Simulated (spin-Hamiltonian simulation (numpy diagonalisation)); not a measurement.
# Tetrahedral Co²⁺: resonance fields against angle

Each point is a computed resonance of high-spin Co²⁺ in a tetrahedral site at 34 GHz for one direction of the field in the zx plane; larger points absorb more strongly. Spin S = 3/2; g = 2.3174; D = −8010 MHz; E = −1930 MHz. Nuclei are left out.

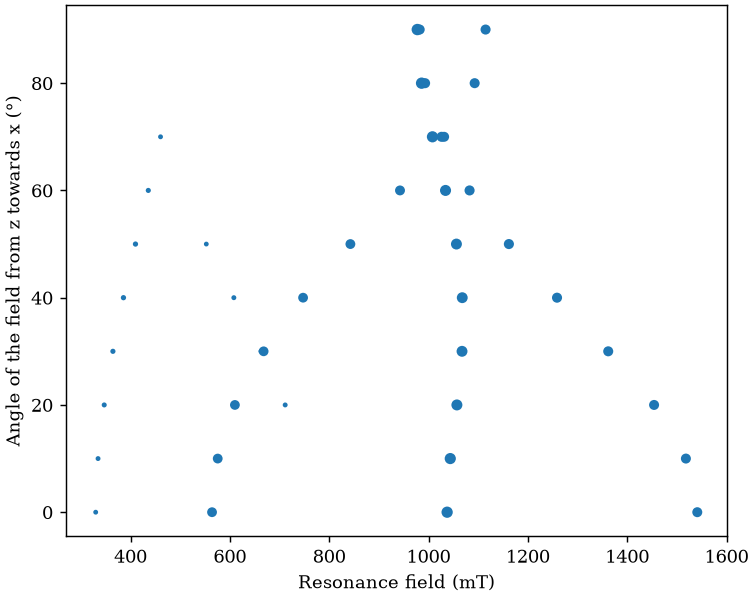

A spin of 3/2 has three allowed transitions in a strong field; where the zero-field splitting mixes the levels, further weak ones appear. With the field along z the lines run from 329.9 to 1541.0 mT.
